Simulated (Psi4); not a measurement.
# Energy and gradient calculation, with input and output: C3H6O3 (part 2 of 2)

The same run, continued: C3H6O3, SMILES C1OCOCO1; PBE0/def2-SVP, RKS (Psi4 1.11). The geometry comes from this level: PBE0-D4/def2-TZVP.

Geometry of the input (Å):
```
C  -0.9086  -0.6031  0.7768
O  0.2827  -0.2524  1.4369
C  1.1744  0.3671  0.5430
O  1.0159  -0.1472  -0.7476
C  -0.2379  0.2144  -1.2669
O  -1.1946  0.3098  -0.2431
H  -0.8231  -1.6196  0.3652
H  -1.7208  -0.5566  1.5017
H  2.1890  0.1398  0.8690
H  1.0090  1.4546  0.5427
H  -0.5015  -0.5619  -1.9955
H  -0.2074  1.1996  -1.7482
```

### The program's output, continued
```
       Center              X                  Y                   Z               Mass
    ------------   -----------------  -----------------  -----------------  -----------------
         C           -0.908600000000    -0.603100000000     0.776800000000    12.000000000000
         O            0.282700000000    -0.252400000000     1.436900000000    15.994914619570
         C            1.174400000000     0.367100000000     0.543000000000    12.000000000000
         O            1.015900000000    -0.147200000000    -0.747600000000    15.994914619570
         C           -0.237900000000     0.214400000000    -1.266900000000    12.000000000000
         O           -1.194600000000     0.309800000000    -0.243100000000    15.994914619570
         H           -0.823100000000    -1.619600000000     0.365200000000     1.007825032230
         H           -1.720800000000    -0.556600000000     1.501700000000     1.007825032230
         H            2.189000000000     0.139800000000     0.869000000000     1.007825032230
         H            1.009000000000     1.454600000000     0.542700000000     1.007825032230
         H           -0.501500000000    -0.561900000000    -1.995500000000     1.007825032230
         H           -0.207400000000     1.199600000000    -1.748200000000     1.007825032230

  Nuclear repulsion =  272.881803250497001

  ==> Basis Set <==

  Basis Set: DEF2-SVP
    Blend: DEF2-SVP
    Number of shells: 54
    Number of basis functions: 114
    Number of Cartesian functions: 120
    Spherical Harmonics?: true
    Max angular momentum: 2

  ==> DirectJKGrad: Integral-Direct SCF Gradients <==

    Gradient:                    1
    J tasked:                  Yes
    K tasked:                  Yes
    wK tasked:                  No
    Integrals threads:           1
    Schwarz Cutoff:          1E-12

  ==> DFT Potential <==

   => LibXC <=

    Version 7.1.2

   => Composite Functional: PBE0 <=

    PBE0 Hyb-GGA Exchange-Correlation Functional

    Deriv               =              1
    GGA                 =           TRUE
    Meta                =          FALSE

    Exchange Hybrid     =           TRUE
    MP2 Hybrid          =          FALSE

   => Exchange Functionals <=

    0.7500   Perdew, Burke & Ernzerhof

   => Exact (HF) Exchange <=

    0.2500               HF

   => Correlation Functionals <=

    1.0000   Perdew, Burke & Ernzerhof

   => LibXC Density Thresholds  <==

    XC_HYB_GGA_XC_PBEH:  1.00E-15

   => Molecular Quadrature <=

    Radial Scheme          =       TREUTLER
    Pruning Scheme         =           NONE
    Nuclear Scheme         =       TREUTLER

    Blocking Scheme        =         OCTREE
    BS radius alpha        =              1
    Pruning alpha          =              1
    Radial Points          =             99
    Spherical Points       =            590
    Total Points           =         651747
    Total Blocks           =           4594
    Max Points             =            256
    Max Functions          =            113
    Weights Tolerance      =       1.00E-15

  -Total Gradient:
     Atom            X                  Y                   Z
    ------   -----------------  -----------------  -----------------
       1       -0.005679453834    -0.008043466314     0.000771960794
       2        0.000808561187    -0.000756795330     0.004238774553
       3        0.006015459909     0.007735681220     0.001161675704
       4        0.003270357201    -0.002301715958    -0.002071893191
       5       -0.001523482720     0.001335485202    -0.008013741862
       6       -0.003640254176     0.002634261826     0.000090713559
       7        0.000336018420     0.005870880900     0.001778895030
       8        0.004790513212     0.000501169994    -0.003909220276
       9       -0.005885986329     0.000481755686    -0.001844840287
      10       -0.000030290010    -0.006129623076    -0.000219154862
      11        0.001427175490     0.003610037307     0.004644339697
      12        0.000114491483    -0.004940615175     0.003387676503

	total time  =         12 seconds =       0.20 minutes

Properties will be evaluated at   0.000000,   0.000000,   0.000000 [a0]

Properties computed using the PBE0 density matrix

  Mulliken Charges: (a.u.)
   Center  Symbol    Alpha    Beta     Spin     Total
       1     C     2.82941  2.82941  0.00000  0.34118
       2     O     4.21178  4.21178  0.00000 -0.42357
       3     C     2.82947  2.82947  0.00000  0.34107
       4     O     4.21196  4.21196  0.00000 -0.42392
       5     C     2.81679  2.81679  0.00000  0.36642
       6     O     4.21201  4.21201  0.00000 -0.42401
       7     H     0.48705  0.48705  0.00000  0.02591
       8     H     0.47529  0.47529  0.00000  0.04942
       9     H     0.47529  0.47529  0.00000  0.04943
      10     H     0.48703  0.48703  0.00000  0.02593
      11     H     0.48197  0.48197  0.00000  0.03606
      12     H     0.48196  0.48196  0.00000  0.03608

   Total alpha = 24.00000, Total beta = 24.00000, Total charge =  0.00000

  Lowdin Charges: (a.u.)
   Center  Symbol    Alpha    Beta     Spin     Total
       1     C     2.92248  2.92248  0.00000  0.15503
       2     O     4.09471  4.09471  0.00000 -0.18941
       3     C     2.92250  2.92250  0.00000  0.15500
       4     O     4.08591  4.08591  0.00000 -0.17181
       5     C     2.92159  2.92159  0.00000  0.15681
       6     O     4.08593  4.08593  0.00000 -0.17186
       7     H     0.50021  0.50021  0.00000 -0.00041
       8     H     0.48849  0.48849  0.00000  0.02302
       9     H     0.48848  0.48848  0.00000  0.02303
      10     H     0.50020  0.50020  0.00000 -0.00041
      11     H     0.49475  0.49475  0.00000  0.01049
      12     H     0.49475  0.49475  0.00000  0.01051

  Total alpha = 24.00000, Total beta = 24.00000, Total charge = -0.00000

  Wiberg Bond Indices using Orthogonal Lowdin Orbitals:

  Irrep: 1 Size: 12 x 12

                 1                   2                   3                   4                   5

    1     0.00000000000000     1.16725763578321     0.06856899874128     0.03335080681190     0.07224486462886
    2     1.16725763578321     0.00000000000000     1.16725989450400     0.07069929845421     0.01360780153177
    3     0.06856899874128     1.16725989450400     0.00000000000000     1.18000437412574     0.07227862432155
    4     0.03335080681190     0.07069929845421     1.18000437412574     0.00000000000000     1.16904452873763
    5     0.07224486462886     0.01360780153177     0.07227862432155     1.16904452873763     0.00000000000000
    6     1.17997153601187     0.07067956242874     0.03339707556519     0.06937864278743     1.16897946428087
    7     0.94200102807420     0.04757846981280     0.00600801070437     0.00589348199790     0.01330843774388
    8     0.95434656996481     0.03798001186184     0.00992856380587     0.00166893606654     0.01153486520087
    9     0.00993744013797     0.03797167417993     0.95433746129064     0.03572855405053     0.01153623266824
   10     0.00600843117208     0.04757549589124     0.94198431958866     0.04688003777086     0.01332455153527
   11     0.00649811899686     0.00120623410127     0.01073671714721     0.03867802319671     0.94992513754906
   12     0.01073758758246     0.00120695894303     0.00650079226159     0.04626556464737     0.94988983609714

                 6                   7                   8                   9                  10

    1     1.17997153601187     0.94200102807420     0.95434656996481     0.00993744013797     0.00600843117208
    2     0.07067956242874     0.04757846981280     0.03798001186184     0.03797167417993     0.04757549589124
    3     0.03339707556519     0.00600801070437     0.00992856380587     0.95433746129064     0.94198431958866
    4     0.06937864278743     0.00589348199790     0.00166893606654     0.03572855405053     0.04688003777086
    5     1.16897946428087     0.01330843774388     0.01153486520087     0.01153623266824     0.01332455153527
    6     0.00000000000000     0.04688226400991     0.03572980068184     0.00167315258217     0.00590852490869
    7     0.04688226400991     0.00000000000000     0.03384275699295     0.00032215886360     0.00083913157276
    8     0.03572980068184     0.03384275699295     0.00000000000000     0.00093834361687     0.00032273911897
    9     0.00167315258217     0.00032215886360     0.00093834361687     0.00000000000000     0.03384186323602
   10     0.00590852490869     0.00083913157276     0.00032273911897     0.03384186323602     0.00000000000000
   11     0.04625930127044     0.00348913782102     0.00036692742682     0.00099428731815     0.00057500044953
   12     0.03867773498296     0.00057444294791     0.00099380875786     0.00036673622139     0.00349120056448

                11                  12

    1     0.00649811899686     0.01073758758246
    2     0.00120623410127     0.00120695894303
    3     0.01073671714721     0.00650079226159
    4     0.03867802319671     0.04626556464737
    5     0.94992513754906     0.94988983609714
    6     0.04625930127044     0.03867773498296
    7     0.00348913782102     0.00057444294791
    8     0.00036692742682     0.00099380875786
    9     0.00099428731815     0.00036673622139
   10     0.00057500044953     0.00349120056448
   11     0.00000000000000     0.03313801855027
   12     0.03313801855027     0.00000000000000

  Atomic Valences:

 #  #
 Irrep: 1
      1:    4.450923017905501
      2:    2.663023037492040
      3:    4.451004832056092
      4:    2.697592248646815
      5:    4.445674344295133
      6:    2.697537059510116
      7:    1.100739320541310
      8:    1.087653323495223
      9:    1.087647904165509
     10:    1.100751295808555
     11:    1.091866903827343
     12:    1.091842681556467
```

### Standard output
```
gradient / Eh bohr^-1
[[-5.679e-03 -8.043e-03  7.720e-04]
 [ 8.090e-04 -7.570e-04  4.239e-03]
 [ 6.015e-03  7.736e-03  1.162e-03]
 [ 3.270e-03 -2.302e-03 -2.072e-03]
 [-1.523e-03  1.335e-03 -8.014e-03]
 [-3.640e-03  2.634e-03  9.100e-05]
 [ 3.360e-04  5.871e-03  1.779e-03]
 [ 4.791e-03  5.010e-04 -3.909e-03]
 [-5.886e-03  4.820e-04 -1.845e-03]
 [-3.000e-05 -6.130e-03 -2.190e-04]
 [ 1.427e-03  3.610e-03  4.644e-03]
 [ 1.140e-04 -4.941e-03  3.388e-03]]
energy = -342.9302518665 Eh
CURRENT ENERGY                                   -342.9302518665
CURRENT REFERENCE ENERGY                         -342.9302518665
DD SOLVATION ENERGY                                 0.0000000000
DFT FUNCTIONAL TOTAL ENERGY                      -342.9302518665
DFT TOTAL ENERGY                                 -342.9302518665
DFT VV10 ENERGY                                     0.0000000000
DFT XC ENERGY                                     -33.3631228577
GRID ELECTRONS ALPHA                               24.0000011700
GRID ELECTRONS BETA                                24.0000011700
GRID ELECTRONS TOTAL                               48.0000023399
NUCLEAR REPULSION ENERGY                          272.8818032505
ONE-ELECTRON ENERGY                             -1009.5661218005
PCM POLARIZATION ENERGY                             0.0000000000
PE ENERGY                                           0.0000000000
SCF ITERATION ENERGY                             -342.9302518665
SCF ITERATIONS                                     11.0000000000
SCF TOTAL ENERGY                                 -342.9302518665
TWO-ELECTRON ENERGY                               427.1171895412
XC GRID RADIAL POINTS                              99.0000000000
XC GRID SPHERICAL POINTS                          590.0000000000
XC GRID TOTAL POINTS                           651747.0000000000
```

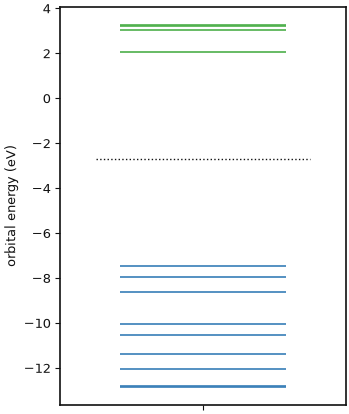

Figure 1. Orbital energies near the frontier; the dotted line parts filled from empty levels, and levels within 0.02 eV of each other stand side by side. Highest filled −7.46 eV, lowest empty 2.05 eV, 9.51 eV apart.

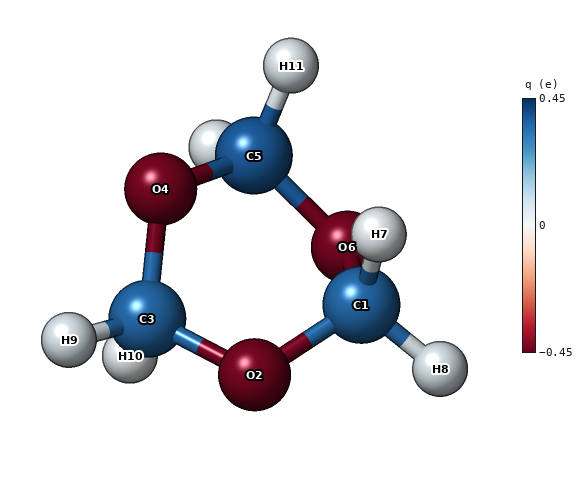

Figure 2. Mulliken charges, as the colour of each atom (ball-and-stick view, seen at a tilt; atoms are numbered from 1 in the order of the input). By element: C +0.34 to +0.37, O −0.42 and H +0.03 to +0.05 e.

### Key numbers

- outcome: converged
- total energy: −342.930252 hartree
- basis functions: 114
- largest force: 0.508 eV/Å
- HOMO: −7.46 eV
- LUMO: 2.05 eV
- dipole moment: 0.79 D
- wall time: 54 s
- peak memory: 0.69 GiB

Hardware: one thread of AMD EPYC 7R43 (Zen 3). The host was shared with other jobs.
